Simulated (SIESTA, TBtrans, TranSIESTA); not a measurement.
# Transport through 7 atomic layers of GaAs(001), As-terminated, between Al(100) leads (relaxed at zero bias, lead layers held), part 2 of 4

Which level of theory is enough for the transmission of 7 atomic layers of GaAs(001), As-terminated, between Al(100) leads (relaxed at zero bias, lead layers held)? The current runs along the third cell vector; the first and last atoms are layers of the leads.

SIESTA 5.4.2, TranSIESTA 5.4.2 and TBtrans 5.4.2; PBE, numerical atomic orbitals (DZP), PseudoDojo norm-conserving files converted to PSML; other levels are named step by step (the session's first sound run).

So far. Step 2 (Relaxation with the leads held): The path lists 10 of the run's 11 geometries; the energy of the last one is missing from the table. From the first geometry to the last the energy changes by -1.34 eV. Step 3 (The electrode): SIESTA lists orbital radii in bohr. The longest on the lead's atoms, 7.97 bohr, is 4.22 Å, so two such orbitals overlap up to 8.43 Å; the nearest atoms of layers two apart are 10.30 Å apart.

### Step 4. Self-consistent junction, 0 V

This step: PBE, numerical atomic orbitals (DZP), PseudoDojo norm-conserving files converted to PSML; open system by non-equilibrium Green functions (TranSIESTA 5.4.2).

System of this step: 7 atomic layers of GaAs(001), As-terminated, between Al(100) leads as built, then relaxed. The cell holds 33 atoms: 26 Al, 4 As and 3 Ga. Its edges and angles: a = 4.040 Å, b = 4.040 Å, c = 35.792 Å, α = 90.0°, β = 90.0°, γ = 90.0°. Regions: left electrode layer, 8 atoms (8 Al); scattering region, 17 atoms (10 Al, 4 As and 3 Ga); right electrode layer, 8 atoms (8 Al). The structure's axis is c.

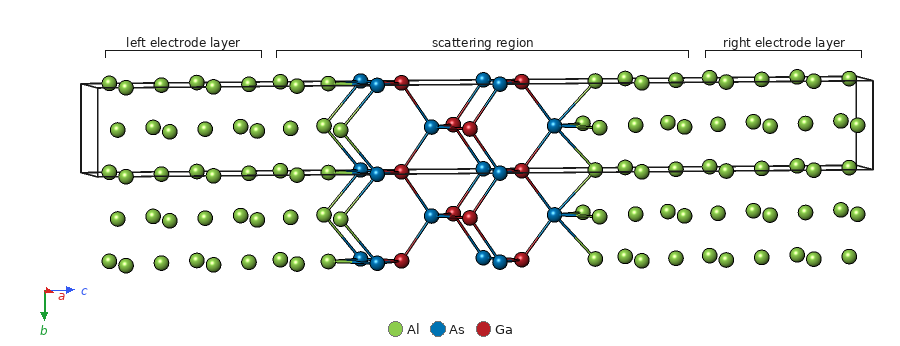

The cell of this step (aluminium green, arsenic blue, gallium red). 1×2×1 cells are drawn. Some periodic images of atoms are drawn too.

The scattering region is made self-consistent with the leads attached; the density comes from a contour in the complex plane, and the charge is free to flow in or out.

Contents of DEV.fdf:

```
SystemLabel DEV
NumberOfAtoms 33
NumberOfSpecies 3
%block ChemicalSpeciesLabel
  1 13 Al
  2 33 As
  3 31 Ga
%endblock ChemicalSpeciesLabel
LatticeConstant 1.0 Ang
%block LatticeVectors
  4.040000 0.000000 0.000000
  0.000000 4.040000 0.000000
  0.000000 0.000000 35.791878
%endblock LatticeVectors
AtomicCoordinatesFormat Ang
%block AtomicCoordinatesAndAtomicSpecies
  0.000000 0.000000 1.010000 1
  2.020000 2.020000 1.010000 1
  2.020000 0.000000 3.030000 1
  0.000000 2.020000 3.030000 1
  0.000000 0.000000 5.050000 1
  2.020000 2.020000 5.050000 1
  2.020000 0.000000 7.070000 1
  0.000000 2.020000 7.070000 1
  0.000000 -0.000000 8.904905 1
  2.020000 2.020000 8.992582 1
  2.020000 -0.000000 10.736831 1
  -0.000000 2.020000 10.918762 1
  0.000000 -0.000000 12.609167 2
  2.020000 -0.000000 14.113221 3
  2.020000 2.020000 15.499564 2
  0.000000 2.020000 16.885929 3
  0.000000 -0.000000 18.272116 2
  2.020000 0.000000 19.663518 3
  2.020000 2.020000 21.175690 2
  2.020000 -0.000000 23.060094 1
  0.000000 2.020000 22.871760 1
  -0.000000 0.000000 24.823379 1
  2.020000 2.020000 24.919179 1
  2.020000 0.000000 26.782074 1
  -0.000000 2.020000 26.794589 1
  0.000000 0.000000 28.721878 1
  2.020000 2.020000 28.721878 1
  2.020000 0.000000 30.741878 1
  0.000000 2.020000 30.741878 1
  0.000000 0.000000 32.761878 1
  2.020000 2.020000 32.761878 1
  2.020000 0.000000 34.781878 1
  0.000000 2.020000 34.781878 1
%endblock AtomicCoordinatesAndAtomicSpecies
XC.Functional GGA
XC.Authors PBE
PAO.BasisSize DZP
PAO.EnergyShift 0.01 Ry
PAO.SplitNorm 0.15
Mesh.Cutoff 250 Ry
ElectronicTemperature 300 K
Spin non-polarized
MaxSCFIterations 200
SCF.MustConverge true
SCF.DM.Tolerance 0.002
SCF.H.Tolerance 0.03 eV
TS.SCF.DM.Tolerance 0.0001
TS.SCF.H.Tolerance 2.205e-04 Ry
SCF.Mixer.Method Pulay
SCF.Mixer.Weight 0.05
SCF.Mixer.History 10
WriteMullikenPop 1
%block kgrid.MonkhorstPack
  6 0 0 0.0
  0 6 0 0.0
  0 0 2 0.0
%endblock kgrid.MonkhorstPack
%block TS.Elecs
  Left
  Right
%endblock TS.Elecs
%block TS.Elec.Left
  HS ELEC.TSHS
  DM-init bulk
  chemical-potential Left
  semi-inf-direction -A3
  electrode-position 1
  bulk true
  Eta 0.0001 eV
  Out-of-core true
  tbt.Out-of-core false
%endblock TS.Elec.Left
%block TS.Elec.Right
  HS ELEC.TSHS
  DM-init bulk
  chemical-potential Right
  semi-inf-direction +A3
  electrode-position end -1
  bulk true
  Eta 0.0001 eV
  Out-of-core true
  tbt.Out-of-core false
%endblock TS.Elec.Right
%block TS.ChemPots
  Left
  Right
%endblock TS.ChemPots
%block TS.ChemPot.Left
  mu V/2
  contour.eq
    begin
      C-Left
      T-Left
    end
%endblock TS.ChemPot.Left
%block TS.Contour.C-Left
  part circle
  from -60.0 eV + V/2 to -10 kT + V/2
  points 40
  method g-legendre
%endblock TS.Contour.C-Left
%block TS.Contour.T-Left
  part tail
  from prev to inf
  points 10
  method g-fermi
%endblock TS.Contour.T-Left
%block TS.ChemPot.Right
  mu -V/2
  contour.eq
    begin
      C-Right
      T-Right
    end
%endblock TS.ChemPot.Right
%block TS.Contour.C-Right
  part circle
  from -60.0 eV - V/2 to -10 kT - V/2
  points 40
  method g-legendre
%endblock TS.Contour.C-Right
%block TS.Contour.T-Right
  part tail
  from prev to inf
  points 10
  method g-fermi
%endblock TS.Contour.T-Right
TS.Elecs.Neglect.Principal true
TS.Contours.Eq.Pole 2.5 eV
%block TS.Contours.nEq
  neq
%endblock TS.Contours.nEq
%block TS.Contour.nEq.neq
  part line
  from -|V|/2 - 5 kT to |V|/2 + 5 kT
  delta 0.02 eV
  method mid-rule
%endblock TS.Contour.nEq.neq
Diag.ParallelOverK true
SaveElectrostaticPotential true
DM.UseSaveDM true
SolutionMethod transiesta
TS.Voltage 0 eV
TS.SCF.dQ.Converge false
TS.Contours.nEq.Eta 0.005 eV
```

Started as:

```console
> OMP_NUM_THREADS=1 mpirun -n 4 siesta DEV.fdf > dzp.scf0.out
```

Output:

```text
[set-up: chosen lines alone; mixer, timer, moment and ruler lines and repeats of a warning are left out throughout]
                           *  WELCOME TO SIESTA  *
reinit: Reading from file DEV.fdf
reinit: System Label: DEV
Semicore shell(s) with 10 electrons included in the valence for As
Semicore shell(s) with 10 electrons included in the valence for Ga
# WARNING: This information might be incomplete!
siesta: System type = bulk
initatomlists: Number of atoms, orbitals, and projectors:     33   464   594
redata: Spin configuration                          = none
redata: Mesh Cutoff                                 =   250.0000 Ry
redata: Max. number of SCF Iter                     =      200
Total number of electrons:   177.000000
siesta: k-grid: Number of k-points = 46
Electrode: Left has very few k-points in the semi-infinite direction, at least 20 is recommended.
ts: Voltage                                         =    0.0000 Volts
ts: Electronic temperature                          =  300.000000 K
ts: Solution method                                 =    BTD
ts:           >> Electrodes <<
ts: >> Left
ts:   Semi-infinite direction for electrode         = negative wrt. E3
ts:   Chemical shift                                =    0.000000 eV
ts:   Electronic temperature                        =  300.000000 K
ts:   Bulk H, S in electrode region                 =    T
ts: >> Right
ts:   Semi-infinite direction for electrode         = positive wrt. E3
ts:   Chemical shift                                =    0.000000 eV
ts:   Electronic temperature                        =  300.000000 K
ts:   Bulk H, S in electrode region                 =    T
ts:            >> Residual contour <<
ts:    Number of poles                              =   16
ts:          >> Equilibrium contour <<
 Left principal cell is perfect!
 Right principal cell is perfect!
Attempting to read DM, EDM from TSDE file... Failed...
Attempting to read DM from file... Failed...
transiesta: Initialization run using siesta
InitMesh: MESH = 40 x 40 x 360 = 576000
InitMesh: Mesh cutoff (required, used) =   250.000   270.931 Ry
[...]
iscf     Eharris(eV)        E_KS(eV)     FreeEng(eV)     dDmax    Ef(eV) dHmax(eV)
   scf:    1   -19169.273942   -19361.702200   -19361.726292  1.763006 -4.436465 92.791919
   scf:    2   -16935.303862   -18706.795854   -18706.831347  0.651578 -6.063074322.287855
   scf:    3   -19422.171016   -19417.084108   -19417.105165  0.531687 -4.586419  6.880087
   scf:    4   -19400.892035   -19412.952795   -19412.974471  0.030897 -4.597384 19.143356
   scf:    5   -19417.757184   -19417.699944   -19417.721732  0.024163 -4.617636 10.515909
   scf:    6   -19418.460375   -19418.216701   -19418.238759  0.012876 -4.690304  3.959019
   scf:    7   -19418.355017   -19418.291403   -19418.313413  0.008986 -4.707272  2.664787
   scf:    8   -19418.545043   -19418.442670   -19418.464372  0.037967 -4.750475  0.826726
   scf:    9   -19418.257916   -19418.412201   -19418.434084  0.031362 -4.766012  4.528579
   scf:   10   -19418.556829   -19418.502816   -19418.524838  0.023954 -4.833363  1.910250
   scf:   11   -19418.412003   -19418.495490   -19418.517421  0.008450 -4.871709  1.998407
   scf:   12   -19418.518406   -19418.507963   -19418.529932  0.001458 -4.870656  1.480221
[... 55 further cycles ...]
ts-scf:   52   -19937.123987   -19936.795980   -19936.795980  0.017235 -4.888278  0.481719
ts-q:         D        E1        C1        E2        C2         dQ
ts-q:   127.285    21.608     1.902    21.608     2.179 -0.259E-01
ts-scf:   53   -19936.262268   -19936.537975   -19936.537975  0.003707 -4.888278  0.116770
ts-q:   127.278    21.608     1.903    21.608     2.178 -0.337E-01
ts-scf:   54   -19936.344516   -19936.443748   -19936.443748  0.006404 -4.888278  0.276398
ts-q:   127.282    21.608     1.909    21.608     2.177 -0.233E-01
ts-scf:   55   -19936.652666   -19936.545859   -19936.545859  0.002937 -4.888278  0.029621
ts-q:   127.284    21.608     1.911    21.608     2.178 -0.192E-01
ts-scf:   56   -19936.623738   -19936.583666   -19936.583666  0.001512 -4.888278  0.021539
ts-q:   127.285    21.608     1.911    21.608     2.178 -0.181E-01
ts-scf:   57   -19936.601360   -19936.592199   -19936.592199  0.000573 -4.888278  0.030978
ts-q:   127.285    21.608     1.911    21.608     2.178 -0.187E-01
ts-scf:   58   -19936.573824   -19936.583203   -19936.583203  0.000317 -4.888278  0.009076
ts-q:   127.285    21.608     1.910    21.608     2.178 -0.195E-01
ts-scf:   59   -19936.559419   -19936.571534   -19936.571534  0.000459 -4.888278  0.016593
ts-q:   127.286    21.608     1.910    21.608     2.177 -0.188E-01
ts-scf:   60   -19936.579492   -19936.575318   -19936.575318  0.001061 -4.888278  0.018735
ts-q:   127.286    21.608     1.909    21.608     2.177 -0.196E-01
ts-scf:   61   -19936.556352   -19936.566074   -19936.566074  0.000267 -4.888278  0.005189
ts-q:   127.287    21.608     1.909    21.608     2.177 -0.190E-01
ts-scf:   62   -19936.572375   -19936.569049   -19936.569049  0.000836 -4.888278  0.005814
ts-q:   127.287    21.608     1.909    21.608     2.177 -0.191E-01
ts-scf:   63   -19936.564062   -19936.566592   -19936.566592  0.000096 -4.888278  0.000607
SCF Convergence by DM+H criterion
max |DM_out - DM_in|         :     0.0000957667
max |H_out - H_in|      (eV) :     0.0006071741
     Q(TS) - Q(dev)          :    -0.0191239212
SCF cycle converged after 63 iterations
[...]
siesta: E_KS(eV) =           -19421.1429
[...]
Max    0.953567    constrained
[...]
Max    0.953567    constrained
[...]
transiesta: Charge distribution, target =    177.00000
Total charge                  [Q]  :    176.98088
Device                        [D]  :    127.28750
Left                          [E1] :    21.60762
Left                 / device [C1] :     1.90864
Right                         [E2] :    21.60762
Right                / device [C2] :     2.17712
Other                         [O]  :      2.39238
Excess charge                [dQ]  : -1.91239E-02
[...]
siesta: Final energy (eV):
siesta:  Band Struct. =   -3288.837857
siesta:       Kinetic =   14038.729117
siesta:       Hartree =   46653.561619
siesta:         Edftu =       0.000000
siesta:       Eso     =       0.000000
siesta:    Ext. field =       0.000000
siesta:         Exch. =   -4734.384618
siesta:         Corr. =    -334.761199
siesta:     Bulk bias =       0.000000
siesta:   Exch.-corr. =   -5069.145817
siesta:  Ion-electron = -107010.297802
siesta:       Ion-ion =   31966.010013
siesta:       Ekinion =       0.000000
siesta: D3 dispersion =       0.000000
siesta:         Total =  -19421.142869
ts:         E-dN  =       0.000000
ts:     Band Stru =   -2865.054355
ts:       Kinetic =   13683.748072
ts:      Ion-elec = -107170.740479
ts:         Total =  -19936.566592
siesta:         Fermi =      -4.888278
[...]
WARNING: BASIS_ENTHALPY and BASIS_HARRIS_ENTHALPY files are deprecated. They will be removed in future releases.
[...]
Job completed
Job completed
```

Wall time 12 min (4 MPI ranks of Arm Neoverse V2, shared host); peak memory 1.7 GiB.

This step gave:

- orbitals: 464
- excess charge of the open region: -0.0191 e

The open region is not held to a fixed charge; it ends 0.019 electron under neutrality, which is small.

### Step 5. Transmission at zero bias

This step: PBE, numerical atomic orbitals (DZP), PseudoDojo norm-conserving files converted to PSML; open system by non-equilibrium Green functions (TBtrans 5.4.2).

With the Hamiltonian fixed, the transmission follows on an energy grid along the real axis; no further self-consistency is needed.

Contents of TBT.fdf:

```
TS.Voltage 0 eV
%block TBT.k
  12 0 0 0.0
  0 12 0 0.0
  0 0 1 0.0
%endblock TBT.k
%block TBT.Contour.line
  from -0.62 eV to 0.62 eV
  delta 0.04 eV
  method mid-rule
%endblock TBT.Contour.line
TBT.T.Bulk true
TBT.DOS.Gf true
TBT.T.Eig 0
TBT.Elecs.Eta 0.0001 eV
%include DEV.fdf
```

Started as:

```console
> OMP_NUM_THREADS=1 mpirun -n 4 tbtrans TBT.fdf > dzp.tbt0.out
```

Output:

```text
[set-up: chosen lines alone; mixer, timer, moment and ruler lines and repeats of a warning are left out throughout]
                           *  WELCOME TO TBtrans  *
reinit: Reading from file TBT.fdf
reinit: System Label: DEV
tbt: Number of transport k-points = 74
tbt: Electronic temperature (reference)             =  300.0000 K
tbt: No applied bias
tbt:           >> Electrodes <<
tbt: >> Left
tbt:   Chemical shift                               =    0.000000 eV
tbt:   Electronic temperature                       =  300.000000 K
tbt:   Electrode self-energy imaginary Eta          =  0.1000E-03 eV
tbt: >> Right
tbt:   Chemical shift                               =    0.000000 eV
tbt:   Electronic temperature                       =  300.000000 K
tbt:   Electrode self-energy imaginary Eta          =  0.1000E-03 eV
ts:              >> TBtrans contour <<
 Left principal cell is perfect!
 Right principal cell is perfect!
Region (17): [A]-device
  [ 9 -- 25 ]
  [ 1 -- 8 ]
  [ 9 -- 14 ]
  [ 26 -- 33 ]
  [ 19 -- 25 ]
Region (3): [TRI] device region
tbt: [memory] sum of electrode and sparse: 23.785 MB
tbt: Estimated file size of DEV.TBT.nc: 4.095 MB
[...]
Currents (ensure entire Fermi function window):
Left -> Right, V [V] / I [A]:  0.00000     V /  0.00000     A
Left -> Right, V [V] / P [W]:  0.00000     V /  0.00000     W
```

Wall time 73 s (4 MPI ranks); peak memory 0.26 GiB.

This step gave:

| Property | Result |
| --- | --- |
| transmission at the Fermi level | 0.1562 |
| open channels of the lead | 3.173 |
| conductance | 0.1619 G₀ |
| conductance per area | 7.69e13 S/m² |

One spin. The transmission by energy, zero at the Fermi level:

```csv
energy (eV),transmission
-0.600,0.0963
-0.520,0.0964
-0.440,0.128
-0.400,0.143
-0.320,0.153
-0.240,0.168
-0.160,0.161
-0.120,0.159
-0.040,0.157
0.000,0.156
0.040,0.165
0.120,0.201
0.160,0.210
0.240,0.234
0.320,0.276
0.400,0.256
0.440,0.275
0.520,0.276
0.600,0.276
```

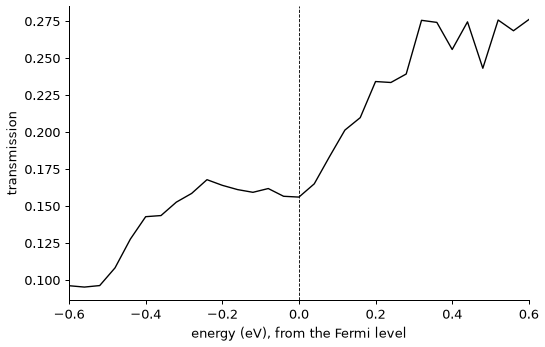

Transmission against energy.

At the mean Fermi level; k in fractions of b1, b2. Transmission by k, the first 40 of 74 rows:

```csv
k1,k2,weight,t
-0.4167,0,0.01389,0.0957
-0.3333,0,0.01389,0.4662
-0.25,0,0.01389,0.4412
-0.1667,0,0.01389,0.5609
-0.08333,0,0.01389,0.8201
0,0,0.006944,0.6038
0.5,0,0.006944,6.36e-6
-0.4167,0.08333,0.01389,0.02247
-0.3333,0.08333,0.01389,0.1629
-0.25,0.08333,0.01389,0.02088
-0.1667,0.08333,0.01389,0.06842
-0.08333,0.08333,0.01389,0.3383
0,0.08333,0.01389,0.9218
0.08333,0.08333,0.01389,0.3383
0.1667,0.08333,0.01389,0.06842
0.25,0.08333,0.01389,0.02088
0.3333,0.08333,0.01389,0.1629
0.4167,0.08333,0.01389,0.02247
0.5,0.08333,0.01389,0.002703
-0.4167,0.1667,0.01389,0.05968
-0.3333,0.1667,0.01389,0.08572
-0.25,0.1667,0.01389,0.1561
-0.1667,0.1667,0.01389,0.1162
-0.08333,0.1667,0.01389,0.0622
0,0.1667,0.01389,0.6435
0.08333,0.1667,0.01389,0.0622
0.1667,0.1667,0.01389,0.1162
0.25,0.1667,0.01389,0.1561
0.3333,0.1667,0.01389,0.08572
0.4167,0.1667,0.01389,0.05968
0.5,0.1667,0.01389,0.09883
-0.4167,0.25,0.01389,0.06227
-0.3333,0.25,0.01389,0.07816
-0.25,0.25,0.01389,0.1294
-0.1667,0.25,0.01389,0.1734
-0.08333,0.25,0.01389,0.02679
0,0.25,0.01389,0.5366
0.08333,0.25,0.01389,0.02679
0.1667,0.25,0.01389,0.1734
0.25,0.25,0.01389,0.1294
```

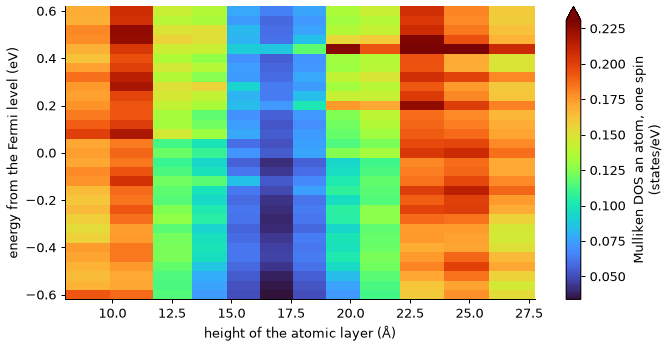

Mulliken DOS an atom, one spin over height of the atomic layer and energy from the Fermi level.

One spin. Table of open channels of the lead by energy, zero at the Fermi level:

```csv
energy (eV),open channels of the lead
-0.600,3.06
-0.520,3.01
-0.400,3.06
-0.320,3.14
-0.240,3.20
-0.120,3.26
-0.040,3.31
0.000,3.17
0.040,3.23
0.120,3.17
0.240,3.13
0.320,3.35
0.400,3.35
0.520,3.55
0.600,3.66
```

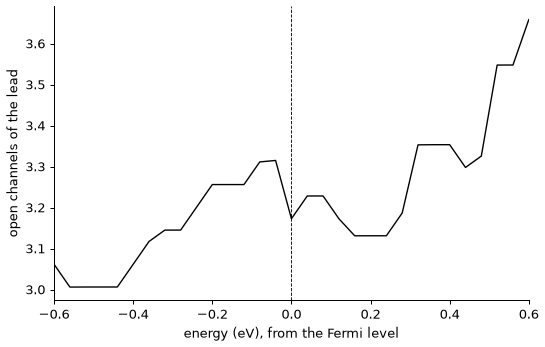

Open channels of the lead, plotted against energy.

One spin; device region. The density of states, device by energy, zero at the Fermi level; read off at these points:

```csv
energy (eV),"density of states, device (states/eV)"
-0.600,2.25
-0.480,2.37
-0.320,2.22
-0.200,2.41
-0.080,2.41
0.000,2.61
0.080,2.67
0.200,2.83
0.320,2.73
0.440,3.20
0.480,2.83
0.600,2.62
```

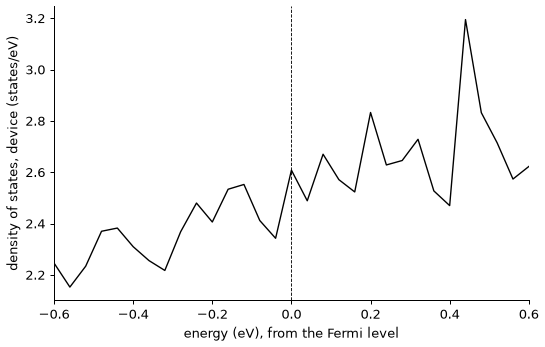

Density of states, device, plotted against energy.

The conductance is 0.162 G0. By hand: With G0 = 2e²/h = 77.48 µS, G = 0.162 × 77.48 µS = 12.5 µS, a resistance of 79.7 kΩ a cell. Per area that is a resistance of 0.0130 Ω µm², or 12.4 fΩ m² once the contact resistance of the lead's 3.234 channels (thermal mean) is taken off.

### Step 6. Self-consistent junction, 0 V, case periodic cell

This step: PBE, numerical atomic orbitals (DZP), PseudoDojo norm-conserving files converted to PSML; periodic run of the junction (SIESTA 5.4.2).

Changed here: periodic cell. A periodic run needs no contour and no self-energies in its cycle; at zero bias it agrees with the open one where the leads screen well.

Edit DEV.fdf of step 4 so:

```diff
@@ -60,6 +60,4 @@
 SCF.MustConverge true
-SCF.DM.Tolerance 0.002
-SCF.H.Tolerance 0.03 eV
-TS.SCF.DM.Tolerance 0.0001
-TS.SCF.H.Tolerance 2.205e-04 Ry
+SCF.DM.Tolerance 0.0001
+SCF.H.Tolerance 0.001 eV
 SCF.Mixer.Method Pulay
@@ -157,5 +155,3 @@
 DM.UseSaveDM true
-SolutionMethod transiesta
-TS.Voltage 0 eV
-TS.SCF.dQ.Converge false
-TS.Contours.nEq.Eta 0.005 eV
+SolutionMethod diagon
+TS.HS.Save true
```

Started as:

```console
> OMP_NUM_THREADS=1 mpirun -n 4 siesta DEV.fdf > periodic.scf0.out
```

Output:

```text
[...]
initatomlists: Number of atoms, orbitals, and projectors:     33   464   594
siesta: k-grid: Number of k-points = 46
Attempting to read DM from file... Failed...
InitMesh: MESH = 40 x 40 x 360 = 576000
[...]
iscf     Eharris(eV)        E_KS(eV)     FreeEng(eV)     dDmax    Ef(eV) dHmax(eV)
[...]
scf:   20   -19418.523041   -19418.523032   -19418.545116  0.000424 -4.296409  0.003630
   scf:   21   -19418.523034   -19418.523033   -19418.545117  0.000101 -4.296367  0.002791
   scf:   22   -19418.523037   -19418.523035   -19418.545118  0.000096 -4.296296  0.001281
   scf:   23   -19418.523037   -19418.523036   -19418.545119  0.000066 -4.296231  0.000769
[...]
SCF Convergence by DM+H criterion
max |DM_out - DM_in|         :     0.0000663513
max |H_out - H_in|      (eV) :     0.0007689978
SCF cycle converged after 23 iterations
siesta:         Total =  -19418.523036
siesta:         Fermi =      -4.296231
Job completed
```

It took 2.9 min on 4 MPI ranks; peak memory 1.7 GiB.

Counted from each run's Fermi level, the end layer's on-site energies lie 0.069 eV from those of the bulk electrode, a step that scatters a little.

[end of part 2 of 4]

[Logs are printed without paths, hosts, clocks, repeated set-up lines and the standing remarks that a program may print on its own settings, such as how far it seeks lower states.]

[Hosts, paths, dates, database ids (printed as entryN), source tags and the programs' standing remarks are cut or masked in the printed files.]

[The hand estimate by Mott's formula is printed only where it lies within 25 % of the full integral.]
